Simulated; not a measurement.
## Electronic structure of C5H6Cl3NZr (Zr(C5H4NH2)Cl3) in real space

Input file:

```
crystal:
  periodic: [false, false, false]
  atoms:
    - {symbol: Zr, position_ang: [0.350806, 0.036129, -1.442152]}
    - {symbol: C, position_ang: [-0.775364, -0.051049, 0.828801]}
    - {symbol: N, position_ang: [-2.149376, -0.124716, 0.910847]}
    - {symbol: C, position_ang: [0.131770, -1.158319, 0.728772]}
    - {symbol: C, position_ang: [1.465861, -0.641263, 0.667335]}
    - {symbol: C, position_ang: [1.390979, 0.775830, 0.684392]}
    - {symbol: C, position_ang: [0.009817, 1.147758, 0.756517]}
    - {symbol: H, position_ang: [-2.671082, 0.705917, 0.629614]}
    - {symbol: H, position_ang: [-2.581449, -0.996911, 0.604456]}
    - {symbol: H, position_ang: [-0.152277, -2.217026, 0.721358]}
    - {symbol: H, position_ang: [2.381790, -1.239446, 0.587605]}
    - {symbol: H, position_ang: [2.238738, 1.468934, 0.620522]}
    - {symbol: H, position_ang: [-0.384265, 2.170468, 0.774747]}
    - {symbol: Cl, position_ang: [2.448224, 0.146326, -2.543261]}
    - {symbol: Cl, position_ang: [-0.940021, 1.872068, -2.244561]}
    - {symbol: Cl, position_ang: [-0.764171, -1.894699, -2.285000]}
basis:
  gaussian: {orbitals: def2-TZVP, initial_orbitals: start.molden}
hamiltonian: {xc: pbe0, dispersion: d4}
scf: {omitted_lower_state_checks: [starts]}
output: {orbitals: {seedname: orbitals}}
```

Command:

```sh
dft run in.yaml --threads 2 --pin off --events-out ev --progress --plain --max-ram 22528MiB --backend cuda --devices 0, --max-vram 18GiB
```

Geometry: PBE-D4/def2-SVP; core potentials replace the inner electrons of Zr.

Level of theory: RKS PBE0-D4/def2-TZVP.

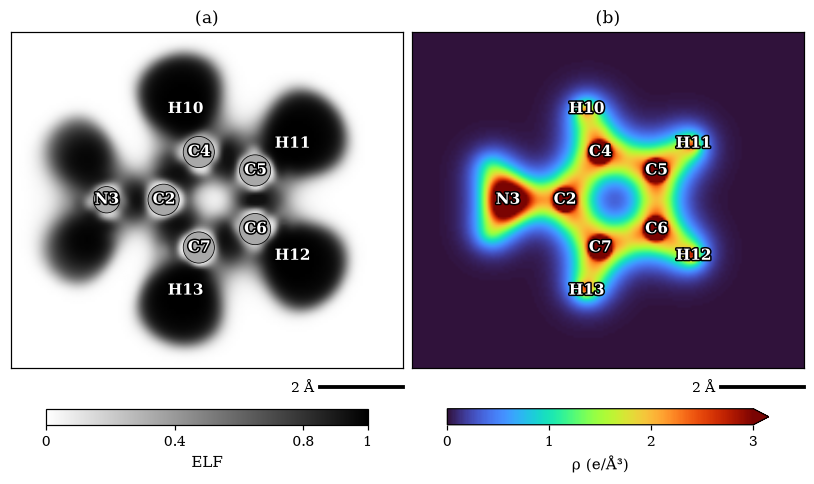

Figure 1. (a) electron localisation function; (b) electron density on the plane of atoms C7, C6 and H12. Grey discs cover the atomic cores in the ELF map.

Q: Describe what can be read from this map.

A: The section cuts through C, N and H sites.
C–N (1.38 Å): ρ at the midpoint is about 2.3 e/Å³; the ELF peaks at about 0.95 between the atoms (a covalent bond).
C–C (1.42 Å): ρ is about 2 e/Å³ halfway; the ELF peaks at about 0.95 between the atoms (a covalent bond).
C–H (1.10 Å): the density is about 2 e/Å³ at the midpoint; the ELF climbs to about 1 towards the hydrogen, as it does in any bond to H: an ordinary covalent bond to hydrogen.

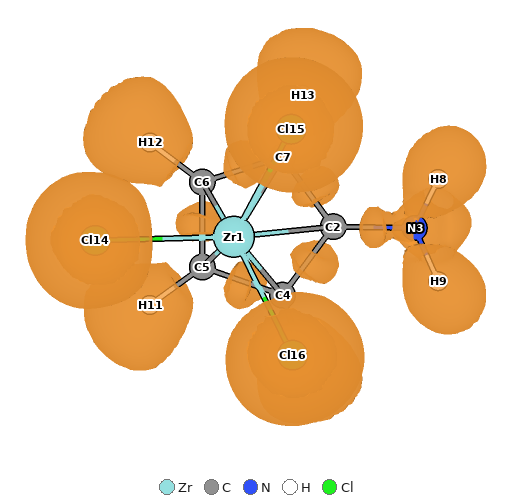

Figure 2. Isosurface of the ELF at 0.8 (orange), seen across its widest extent. Core shells and regions of very low density are left out.

Q: Where are the electrons localised?

A: The surface consists of five regions between bonded C–C atoms (shared pairs), four regions around hydrogen nuclei, three regions wrapped around Cl (the valence shell of each) and one joined region spread over several atoms (H, N), in which their bonds and any lone pairs are merged.

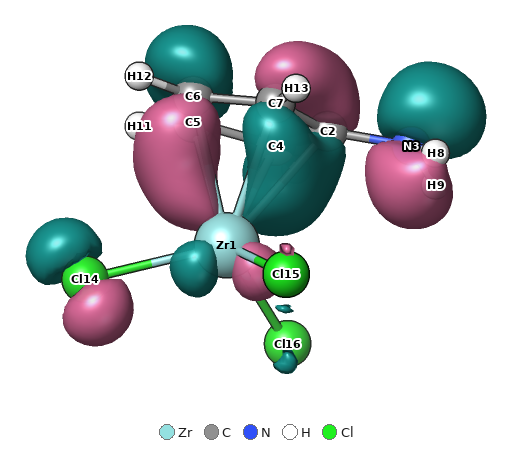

Figure 3. The HOMO at ±0.1 Å⁻³ᐟ² (teal and pink are the two phases), seen from one side.

Q: Describe this orbital and give its energy.

A: By Hirshfeld shares it lies mainly on N3 (about 25 %), C2 (about 10 %), Zr1 (about 10 %), C5 (about 10 %), C6 (about 10 %), C4 (about 10 %) and C7 (about 10 %). Its energy is −6.82 eV.

Run time: the PBE0-D4/def2-TZVP single point behind this (16 atoms in its input) took 2.4 s of wall time on one NVIDIA H100 GPU, with 2 threads of AMD EPYC 7R13. The host and GPU were shared, and the program was a development build.
